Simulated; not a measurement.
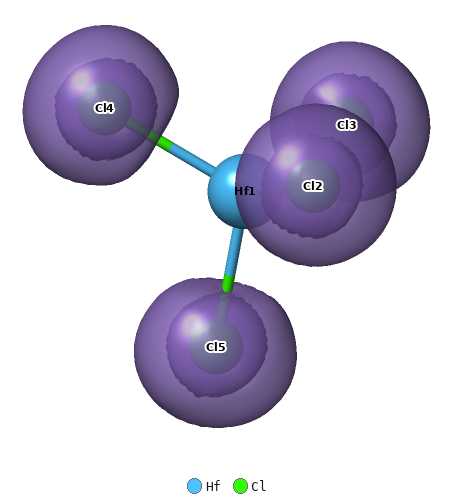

The picture shows: Cl4Hf (HfCl4). Isosurface of the electron localisation function at 0.8 (purple), seen at a tilt. Core shells and regions of very low density are left out.

Geometry: PBE-D4/def2-SVP; core potentials replace the inner electrons of Hf.

The calculation used an electronic-structure code, RKS PBE0-D4/def2-TZVP.

```csv
atom,x (Å),y (Å),z (Å)
Hf,0.0000,0.0000,-0.0001
Cl,0.0097,-0.0159,2.3368
Cl,2.2001,0.0096,-0.7881
Cl,-1.1087,1.9112,-0.7614
Cl,-1.1011,-1.9050,-0.7873
```

### What do the ELF domains correspond to?

The surface consists of four regions wrapped around Cl (the valence shell of each).

Values along some short contacts:
Hf–Cl (2.34 Å): the ELF peaks at about 0.85 in the valence shell of Cl, 0.9 Å from its nucleus, and is about 0.35 at the midpoint.

The PBE0-D4/def2-TZVP single point behind this (5 atoms in its input) took 8 s on 2 threads of Arm Neoverse V2. The host was shared, so the time is rough. The program was a development build.
